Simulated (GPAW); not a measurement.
# A B chain with a Cl atom on top of one atom: converging a transmission, part 2 of 4

How do the numerical settings move the conductance of a B chain with a Cl atom on top of one atom?

GPAW 26.7.0; GPAW LCAO, PAW setups; Landauer transmission from Green's functions with principal layers (ASE), zero bias.

So far, transmission at the Fermi level (one spin): step 2 (base settings) 0.708; step 3 (grid spacing 0.3 Å) 0.703; step 4 (grid spacing 0.26 Å) 0.708; step 7 (grid spacing 0.14 Å) 0.708.

## (9) Varying the energy step: de = 0.2

The thermal integrals interpolate T(E), so the step must resolve what lies within a few kT of the Fermi level.

This step: GPAW LCAO, PAW setups; Landauer transmission from Green's functions with principal layers (ASE), zero bias (GPAW 26.7.0).

Contents of run.py:

```python
import json
import numpy as np
from ase import Atoms
from ase.transport.calculators import TransportCalculator
from gpaw import GPAW, FermiDirac
from gpaw.lcao.tools import get_lcao_hamiltonian
from scipy.linalg import eigh

# The junction with lead layers at both ends, along the third cell vector
device = Atoms(
    ['B', 'B', 'B', 'B', 'B', 'B', 'B', 'Cl', 'B', 'B', 'B', 'B', 'B', 'B'],
    positions=[
        [4.50000, 4.50000, 0.77500],
        [4.50000, 4.50000, 2.32500],
        [4.50000, 4.50000, 3.87500],
        [4.50000, 4.50000, 5.42500],
        [4.50000, 4.50000, 6.97500],
        [4.50000, 4.50000, 8.52500],
        [4.50000, 4.50000, 10.07500],
        [6.04420, 4.50000, 10.07500],
        [4.50000, 4.50000, 11.62500],
        [4.50000, 4.50000, 13.17500],
        [4.50000, 4.50000, 14.72500],
        [4.50000, 4.50000, 16.27500],
        [4.50000, 4.50000, 17.82500],
        [4.50000, 4.50000, 19.37500]],
    cell=[[9.0, 0.0, 0.0], [0.0, 9.0, 0.0], [0.0, 0.0, 20.15]],
    pbc=True)

# One principal layer of the lead: the first 4 atoms of the device
lead = Atoms(
    ['B', 'B', 'B', 'B'],
    positions=[
        [4.50000, 4.50000, 0.77500],
        [4.50000, 4.50000, 2.32500],
        [4.50000, 4.50000, 3.87500],
        [4.50000, 4.50000, 5.42500]],
    cell=[[9.0, 0.0, 0.0], [0.0, 9.0, 0.0], [0.0, 0.0, 6.2]],
    pbc=True)

settings = dict(mode='lcao', basis='dzp', xc='LDA', h=0.2,
                occupations=FermiDirac(0.1), maxiter=250,
                mixer=dict(beta=0.1, nmaxold=8, weight=100.0),
                convergence=dict(density=0.0001))
energies = np.arange(-3, 3 + 1e-9, 0.2)
eta = 0.0001
n1, n2 = 1, 1
# k and -k transmit alike, so half of the mesh across the current serves
mesh = [(i, j) for i in range(n1) for j in range(n2) if (i, j) <= (-i % n1, -j % n2)]
weights = np.array([1 if (i, j) == (-i % n1, -j % n2) else 2 for i, j in mesh]) / (n1 * n2)

# [... helper functions left out ...]
fermi_lead = ground_state(lead, (1, 1, 18), 'lead.txt')
fermi_device = ground_state(device, (1, 1, 4), 'device.txt')
# [... loop over the mesh left out, but for ...]
        # Shift the lead onto the potential of the device's first layer
        shift = ((H[:, 0, 0] - H0[:, 0, 0]) / S0[0, 0]).real.mean()
# [...]
kT = 8.617333e-5 * 200
bias = [0.1, 0.2, 0.5, 1.0, 1.5, 2.0]
# [... integrals and printing left out ...]
```

The run is started by

```sh
OMP_NUM_THREADS=1 OPENBLAS_NUM_THREADS=1 python run.py
```

What it wrote:

```text
basis functions: device 182, principal layer 52
Fermi level: lead -5.0891 eV, device -4.7194 eV; lead shifted by 0.0292 eV
largest coupling past the next layer 9.53e-05 eV, largest misfit of the first layer 0.080 eV
  E-E_F (eV)   T (one spin)  [channel counts left out]
    -3.000    4.4921e-01
    -2.800    3.2111e-01
    -2.600    2.4681e-01
    -2.400    1.8646e-01
    -2.200    1.0115e-09
    -2.000    2.3279e-12
    -1.800    7.8474e-13
    -1.600    7.0190e-13
    -1.400    6.5049e-13
    -1.200    7.4515e-13
    -1.000    6.7470e-11
    -0.800    1.4393e-01
    -0.600    2.8080e-01
    -0.400    5.0655e-01
    -0.200    6.5153e-01
     0.000    7.0810e-01
[...]
1.600    1.0090e+00
     1.800    1.0410e+00
     2.000    1.0659e+00
     2.200    1.0853e+00
     2.400    1.1005e+00
     2.600    1.1127e+00
     2.800    1.1225e+00
     3.000    1.1303e+00
conductance at 200 K: 0.70566 G0 a cell; thermopower -1.314 uV/K
current from the zero-bias T(E) at 0.1 V: 5.4594 uA
current from the zero-bias T(E) at 0.2 V: 10.887 uA
current from the zero-bias T(E) at 0.5 V: 26.876 uA
current from the zero-bias T(E) at 1.0 V: 51.04 uA
current from the zero-bias T(E) at 1.5 V: 71.1 uA
current from the zero-bias T(E) at 2.0 V: 87.891 uA
```

Wall time 25 s (1 thread of Arm Neoverse V2, shared host); peak memory 0.66 GiB.

Numbers from this step:

```
conductance                                    : 0.7057 G₀
largest coupling past the next principal layer : 9.53e-5 eV
largest misfit of the first principal layer    : 0.08036 eV
shift that aligns the lead                     : 0.02917 eV
transmission at the Fermi level (one spin)     : 0.7081
```

One spin. Transmission, zone mean against energy, zero at the Fermi level:

| energy (eV) | transmission, zone mean |
| --- | --- |
| -3.00 | 0.449 |
| -2.60 | 0.247 |
| -2.00 | 2.3e-12 |
| -1.60 | 0 |
| -1.20 | 0 |
| -0.60 | 0.281 |
| -0.20 | 0.652 |
| 0.00 | 0.708 |
| 0.20 | 0.726 |
| 0.60 | 0.764 |
| 1.20 | 0.918 |
| 1.60 | 1.01 |
| 2.00 | 1.07 |
| 2.60 | 1.11 |
| 3.00 | 1.13 |

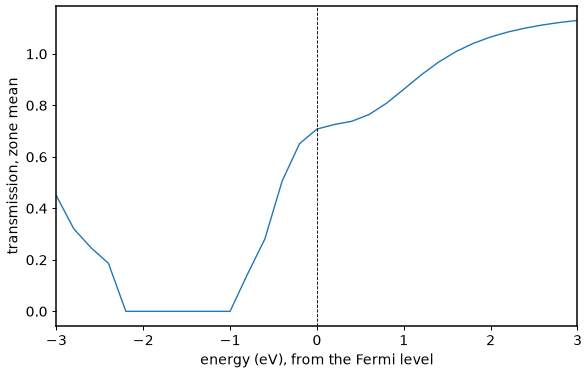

Transmission, zone mean, plotted against energy.

Not self-consistent under bias; the bias window is split evenly. The current through one cell, from the zero-bias transmission by bias:

```csv
bias (V),"current through one cell, from the zero-bias transmission (μA)"
0.100,5.46
0.200,10.9
0.500,26.9
1.000,51.0
1.500,71.1
2.000,87.9
```

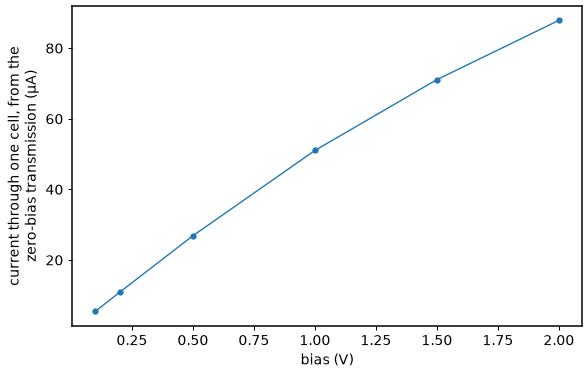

Current through one cell, from the zero-bias transmission, plotted against bias.

The conductance, 0.706 G₀, lies 0.2 % below that of the base run.

## (10) Energy step: de = 0.1

run.py, as its differences from that of step 9:

```diff
@@ -44,3 +44,3 @@
                 convergence=dict(density=0.0001))
-energies = np.arange(-3, 3 + 1e-9, 0.2)
+energies = np.arange(-3, 3 + 1e-9, 0.1)
 eta = 0.0001
```

What it wrote:

```text
basis functions: device 182, principal layer 52
Fermi level: lead -5.0891 eV, device -4.7194 eV; lead shifted by 0.0292 eV
largest coupling past the next layer 9.53e-05 eV, largest misfit of the first layer 0.080 eV
  E-E_F (eV)   T (one spin)  [channel counts left out]
    -3.000    4.4921e-01
    -2.900    3.7554e-01
    -2.800    3.2111e-01
    -2.700    2.7961e-01
    -2.600    2.4681e-01
    -2.500    2.1963e-01
    -2.400    1.8646e-01
    -2.300    1.0420e-06
    -2.200    1.0115e-09
    -2.100    2.0847e-11
    -2.000    2.3279e-12
    -1.900    9.7369e-13
    -1.800    7.8474e-13
    -1.700    7.3280e-13
    -1.600    7.0190e-13
    -1.500    6.7485e-13
[...]
2.300    1.0934e+00
     2.400    1.1005e+00
     2.500    1.1070e+00
     2.600    1.1127e+00
     2.700    1.1179e+00
     2.800    1.1225e+00
     2.900    1.1266e+00
     3.000    1.1303e+00
conductance at 200 K: 0.70694 G0 a cell; thermopower -1.116 uV/K
current from the zero-bias T(E) at 0.1 V: 5.4734 uA
current from the zero-bias T(E) at 0.2 V: 10.928 uA
current from the zero-bias T(E) at 0.5 V: 26.984 uA
current from the zero-bias T(E) at 1.0 V: 51.327 uA
current from the zero-bias T(E) at 1.5 V: 71.381 uA
current from the zero-bias T(E) at 2.0 V: 88.979 uA
```

The job ended after 26 s (1 thread; peak memory 0.66 GiB).

Numbers from this step:

* conductance: 0.7069 G₀

One spin. Table of transmission, zone mean by energy, zero at the Fermi level:

```csv
energy (eV),"transmission, zone mean"
-3.0000,0.449
-2.8000,0.321
-2.5000,0.220
-2.3000,1.0e-6
-2.0000,2.3e-12
-1.8000,0
-1.5000,0
-1.3000,0
-1.0000,6.7e-11
-0.8000,0.144
-0.5000,0.395
-0.3000,0.593
0.0000,0.708
0.2000,0.726
0.5000,0.749
0.7000,0.784
1.0000,0.863
1.2000,0.918
1.5000,0.990
1.7000,1.03
2.0000,1.07
2.2000,1.09
2.5000,1.11
2.7000,1.12
3.0000,1.13
```

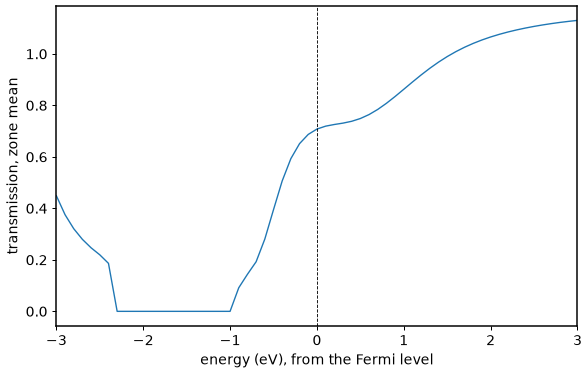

Transmission, zone mean, plotted against energy.

Not self-consistent under bias; the bias window is split evenly. The current through one cell, from the zero-bias transmission by bias:

```
bias (V)  current through one cell, from the zero-bias transmission (μA)
   0.100                                                            5.47
   0.200                                                            10.9
   0.500                                                            27.0
   1.000                                                            51.3
   1.500                                                            71.4
   2.000                                                            89.0
```

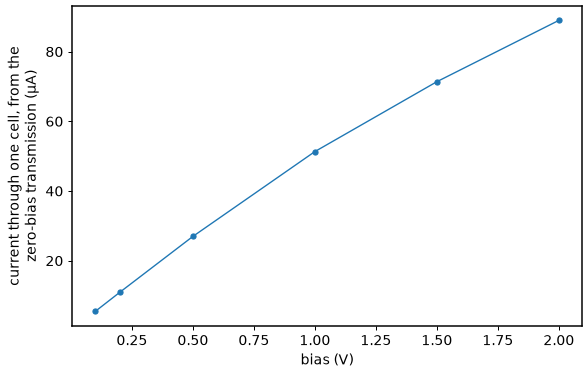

Current through one cell, from the zero-bias transmission, plotted against bias.

The conductance equals that of the base run to 0.2 %.

## (11) Energy step: de = 0.025

run.py, as its differences from that of step 10:

```diff
@@ -44,3 +44,3 @@
                 convergence=dict(density=0.0001))
-energies = np.arange(-3, 3 + 1e-9, 0.1)
+energies = np.arange(-3, 3 + 1e-9, 0.025)
 eta = 0.0001
```

What it wrote:

```text
basis functions: device 182, principal layer 52
Fermi level: lead -5.0891 eV, device -4.7194 eV; lead shifted by 0.0292 eV
largest coupling past the next layer 9.53e-05 eV, largest misfit of the first layer 0.080 eV
  E-E_F (eV)   T (one spin)  [channel counts left out]
    -3.000    4.4921e-01
    -2.975    4.2859e-01
    -2.950    4.0952e-01
[...]
2.975    1.1294e+00
     3.000    1.1303e+00
conductance at 200 K: 0.7076 G0 a cell; thermopower -1.075 uV/K
current from the zero-bias T(E) at 0.1 V: 5.4794 uA
current from the zero-bias T(E) at 0.2 V: 10.941 uA
current from the zero-bias T(E) at 0.5 V: 27.019 uA
current from the zero-bias T(E) at 1.0 V: 51.421 uA
current from the zero-bias T(E) at 1.5 V: 71.475 uA
current from the zero-bias T(E) at 2.0 V: 89.183 uA
```

It took 30 s on 1 thread; peak memory 0.66 GiB.

One spin. Transmission, zone mean against energy, zero at the Fermi level:

```csv
energy (eV),"transmission, zone mean"
-3.000,0.449
-2.500,0.220
-2.000,2.3e-12
-1.500,0
-1.000,6.7e-11
-0.500,0.395
0.000,0.708
0.500,0.749
1.000,0.863
1.500,0.990
2.000,1.07
2.500,1.11
3.000,1.13
```

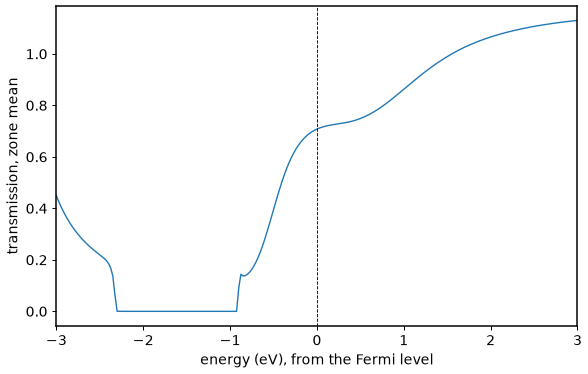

Transmission, zone mean against energy.

The conductance equals that of the base run to 0.2 %.

## (12) Varying the energy step: de = 0.0125

run.py, as its differences from that of step 11:

```diff
@@ -44,3 +44,3 @@
                 convergence=dict(density=0.0001))
-energies = np.arange(-3, 3 + 1e-9, 0.025)
+energies = np.arange(-3, 3 + 1e-9, 0.0125)
 eta = 0.0001
```

What it wrote:

```text
basis functions: device 182, principal layer 52
Fermi level: lead -5.0891 eV, device -4.7194 eV; lead shifted by 0.0292 eV
largest coupling past the next layer 9.53e-05 eV, largest misfit of the first layer 0.080 eV
  E-E_F (eV)   T (one spin)  [channel counts left out]
    -3.000    4.4921e-01
    -2.987    4.3870e-01
    -2.975    4.2859e-01
[...]
2.988    1.1299e+00
     3.000    1.1303e+00
conductance at 200 K: 0.70763 G0 a cell; thermopower -1.073 uV/K
current from the zero-bias T(E) at 0.1 V: 5.4797 uA
current from the zero-bias T(E) at 0.2 V: 10.941 uA
current from the zero-bias T(E) at 0.5 V: 27.021 uA
current from the zero-bias T(E) at 1.0 V: 51.425 uA
current from the zero-bias T(E) at 1.5 V: 71.48 uA
current from the zero-bias T(E) at 2.0 V: 89.218 uA
```

Wall time 36 s (1 thread); peak memory 0.66 GiB.

One spin. The transmission, zone mean by energy, zero at the Fermi level:

```
energy (eV)  transmission, zone mean
     -3.000                    0.449
     -2.500                    0.220
     -2.000                  2.3e-12
     -1.500                        0
     -1.000                  6.7e-11
     -0.500                    0.395
      0.000                    0.708
      0.500                    0.749
      1.000                    0.863
      1.500                    0.990
      2.000                     1.07
      2.500                     1.11
      3.000                     1.13
```

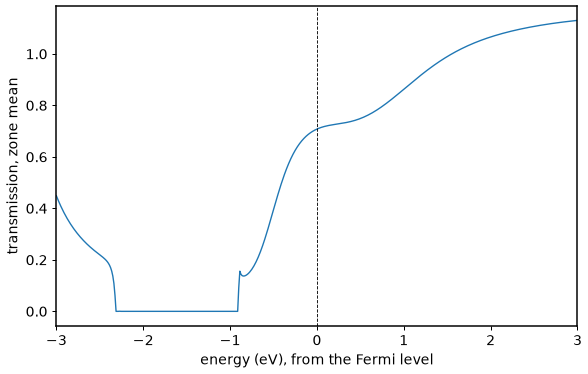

Transmission, zone mean, plotted against energy.

The conductance equals that of the base run to 0.2 %.

## (13) Convergence in the energy step

The runs and the base run on one axis.

This step: convergence of the conductance (GPAW 26.7.0).

Table of conductance by energy step:

```csv
energy step (eV),conductance (G₀)
0.0125,0.708
0.0250,0.708
0.0750,0.707
0.1000,0.707
0.2000,0.706
```

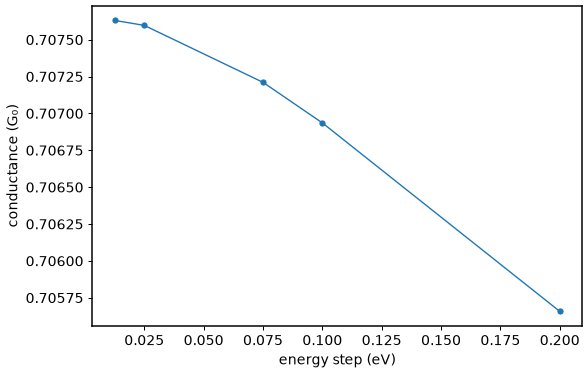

Conductance against energy step.

## (14) Varying the width of the vacuum box

The images of the wire across the vacuum must not overlap or polarise each other.

This step: GPAW LCAO, PAW setups; Landauer transmission from Green's functions with principal layers (ASE), zero bias (GPAW 26.7.0).

The cell differs from the one that the last finished run ended in (a 9.000 → 5.000 Å, b 9.000 → 5.000 Å).

Contents of run.py:

```python
import json
import numpy as np
from ase import Atoms
from ase.transport.calculators import TransportCalculator
from gpaw import GPAW, FermiDirac
from gpaw.lcao.tools import get_lcao_hamiltonian
from scipy.linalg import eigh

# The junction with lead layers at both ends, along the third cell vector
device = Atoms(
    ['B', 'B', 'B', 'B', 'B', 'B', 'B', 'Cl', 'B', 'B', 'B', 'B', 'B', 'B'],
    positions=[
        [2.50000, 2.50000, 0.77500],
        [2.50000, 2.50000, 2.32500],
        [2.50000, 2.50000, 3.87500],
        [2.50000, 2.50000, 5.42500],
        [2.50000, 2.50000, 6.97500],
        [2.50000, 2.50000, 8.52500],
        [2.50000, 2.50000, 10.07500],
        [4.04420, 2.50000, 10.07500],
        [2.50000, 2.50000, 11.62500],
        [2.50000, 2.50000, 13.17500],
        [2.50000, 2.50000, 14.72500],
        [2.50000, 2.50000, 16.27500],
        [2.50000, 2.50000, 17.82500],
        [2.50000, 2.50000, 19.37500]],
    cell=[[5.0, 0.0, 0.0], [0.0, 5.0, 0.0], [0.0, 0.0, 20.15]],
    pbc=True)

# One principal layer of the lead: the first 4 atoms of the device
lead = Atoms(
    ['B', 'B', 'B', 'B'],
    positions=[
        [2.50000, 2.50000, 0.77500],
        [2.50000, 2.50000, 2.32500],
        [2.50000, 2.50000, 3.87500],
        [2.50000, 2.50000, 5.42500]],
    cell=[[5.0, 0.0, 0.0], [0.0, 5.0, 0.0], [0.0, 0.0, 6.2]],
    pbc=True)

settings = dict(mode='lcao', basis='dzp', xc='LDA', h=0.2,
                occupations=FermiDirac(0.1), maxiter=250,
                mixer=dict(beta=0.1, nmaxold=8, weight=100.0),
                convergence=dict(density=0.0001))
energies = np.arange(-3, 3 + 1e-9, 0.075)
eta = 0.0001
n1, n2 = 1, 1
# k and -k transmit alike, so half of the mesh across the current serves
mesh = [(i, j) for i in range(n1) for j in range(n2) if (i, j) <= (-i % n1, -j % n2)]
weights = np.array([1 if (i, j) == (-i % n1, -j % n2) else 2 for i, j in mesh]) / (n1 * n2)

# [... helper functions left out ...]
fermi_lead = ground_state(lead, (1, 1, 18), 'lead.txt')
fermi_device = ground_state(device, (1, 1, 4), 'device.txt')
# [... loop over the mesh left out, but for ...]
        # Shift the lead onto the potential of the device's first layer
        shift = ((H[:, 0, 0] - H0[:, 0, 0]) / S0[0, 0]).real.mean()
# [...]
kT = 8.617333e-5 * 200
bias = [0.1, 0.2, 0.5, 1.0, 1.5, 2.0]
# [... integrals and printing left out ...]
```

What it wrote:

```text
basis functions: device 182, principal layer 52
Fermi level: lead -2.9723 eV, device -2.3857 eV; lead shifted by 0.0354 eV
largest coupling past the next layer 9.54e-05 eV, largest misfit of the first layer 0.077 eV
  E-E_F (eV)   T (one spin)  [channel counts left out]
    -3.000    1.1696e-01
    -2.925    1.1427e-01
    -2.850    1.1095e-01
    -2.775    1.0644e-01
    -2.700    1.0026e-01
    -2.625    9.1631e-02
    -2.550    7.7946e-02
    -2.475    4.7669e-02
    -2.400    4.2168e-08
    -2.325    3.9447e-08
    -2.250    1.5824e-10
    -2.175    1.4215e-11
    -2.100    4.1006e-12
    -2.025    2.6033e-12
    -1.950    2.2409e-12
    -1.875    2.0946e-12
[...]
2.475    9.3729e-01
     2.550    9.4294e-01
     2.625    9.4827e-01
     2.700    9.5330e-01
     2.775    9.6005e-01
     2.850    9.6252e-01
     2.925    9.6670e-01
     3.000    9.7060e-01
conductance at 200 K: 0.53605 G0 a cell; thermopower -0.3166 uV/K
current from the zero-bias T(E) at 0.1 V: 4.1508 uA
current from the zero-bias T(E) at 0.2 V: 8.2876 uA
current from the zero-bias T(E) at 0.5 V: 20.452 uA
current from the zero-bias T(E) at 1.0 V: 38.649 uA
current from the zero-bias T(E) at 1.5 V: 53.232 uA
current from the zero-bias T(E) at 2.0 V: 66.027 uA
```

The job ended after 34 s (1 thread; peak memory 0.37 GiB).

This step gave:

```yaml
conductance: 0.5360 G₀
largest_coupling_past_the_next_principal_layer: 9.54e-5 eV
largest_misfit_of_the_first_principal_layer: 0.07725 eV
shift_that_aligns_the_lead: 0.03538 eV
transmission_at_the_fermi_level_one_spin: 0.5367
```

One spin. Table of transmission, zone mean by energy, zero at the Fermi level:

| energy (eV) | transmission, zone mean |
| --- | --- |
| -3.000 | 0.117 |
| -2.475 | 0.0477 |
| -2.025 | 2.6e-12 |
| -1.500 | 1.7e-12 |
| -0.975 | 9.3e-11 |
| -0.525 | 0.267 |
| 0.000 | 0.537 |
| 0.525 | 0.551 |
| 0.975 | 0.659 |
| 1.500 | 0.807 |
| 2.025 | 0.895 |
| 2.475 | 0.937 |
| 3.000 | 0.971 |

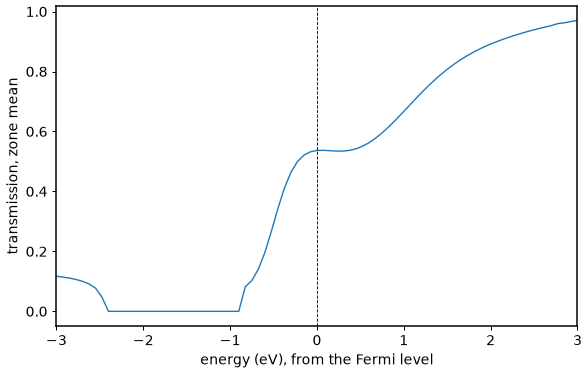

Transmission, zone mean, plotted against energy.

Not self-consistent under bias; the bias window is split evenly. The current through one cell, from the zero-bias transmission by bias:

| bias (V) | current through one cell, from the zero-bias transmission (μA) |
| --- | --- |
| 0.100 | 4.15 |
| 0.200 | 8.29 |
| 0.500 | 20.5 |
| 1.000 | 38.6 |
| 1.500 | 53.2 |
| 2.000 | 66.0 |

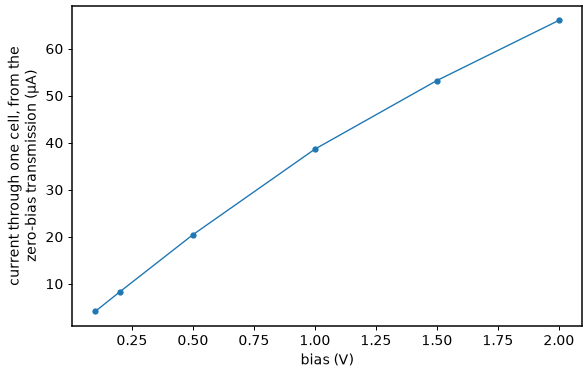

Current through one cell, from the zero-bias transmission, plotted against bias.

The conductance, 0.536 G₀, lies 24 % below that of the base run.

[end of part 2 of 4]

[Logs are printed without paths, hosts, clocks, repeated set-up lines and the standing remarks that a program may print on its own settings, such as how far it seeks lower states.]

[Hosts, paths, dates, database ids (printed as entryN), source tags and the programs' standing remarks are cut or masked in the printed files.]
